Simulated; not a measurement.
# States layer by layer in four layers of Ga₂S₂

The density of states of four layers of Ga₂S₂, projected onto the atoms of each layer (PBEsol-D3(BJ), 18 × 18 k-points in the plane). Symbols along the top name the layers, the dashed line is the valence edge. The brightest or darkest 1 % of values share one colour.

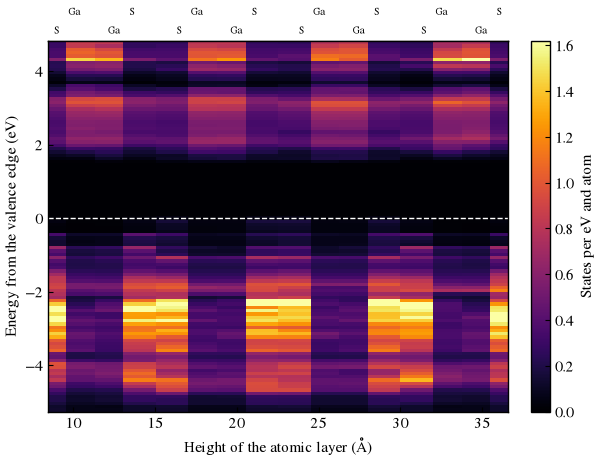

On this mesh of k-points the gap is 1.54 eV, and no layer has states in it. In the top 1 eV of the valence band the S layer at 13.6 Å has the most states per atom (0.22 per eV), in the lowest 1 eV of the conduction band the Ga layers at 17.6, 20.0, 32.5 and 35.0 Å (0.43). Only some of the empty bands were computed, so the map stops below the last of them and may lack states near its top. The sheet is a model: the run doesn't tell whether it can be made.

Cost of the run (SCF, bands and DOS, PBEsol-D3(BJ), GaS, 16 atoms, k-mesh 18×18×1, cutoff 420 eV): 72 s of wall time on 8 threads of Arm Neoverse V2, shared host.
